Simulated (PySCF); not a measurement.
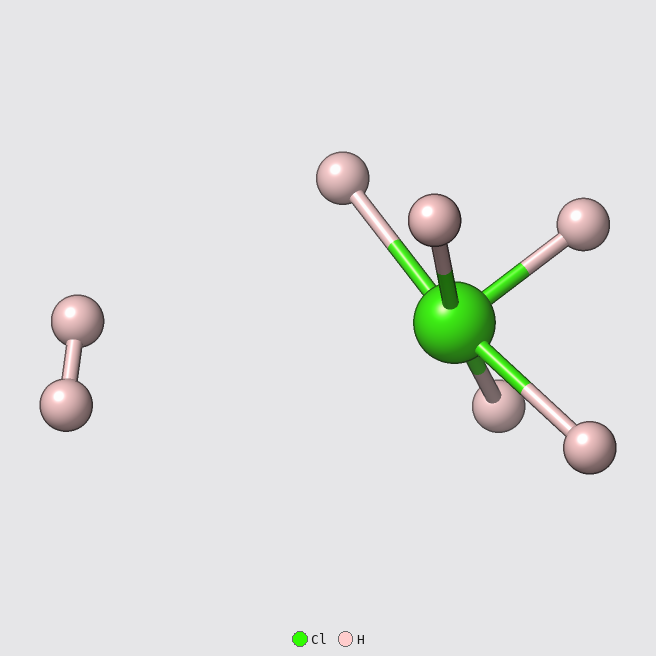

The computed geometry is a stationary point of PBE/def2-TZVP, a saddle point of order 1. Level of theory: RKS-based PBE, Cl def2-TZVP, H def2-TZVP; non-relativistic; density fitting (PySCF 2.14.0).

Estimate the mean static polarisability.

Answer. 54.2 bohr³.

Give the HOMO energy (Kohn–Sham orbital) at this level.

Answer. −5.14 eV.

Estimate the LUMO energy (Kohn–Sham orbital).

Answer. −2.23 eV.

Estimate the dipole moment.

Answer. 1.01 D.

The PySCF run behind this (8 atoms in its input) took 76 s (wall time) on 4 threads (processor not recorded).
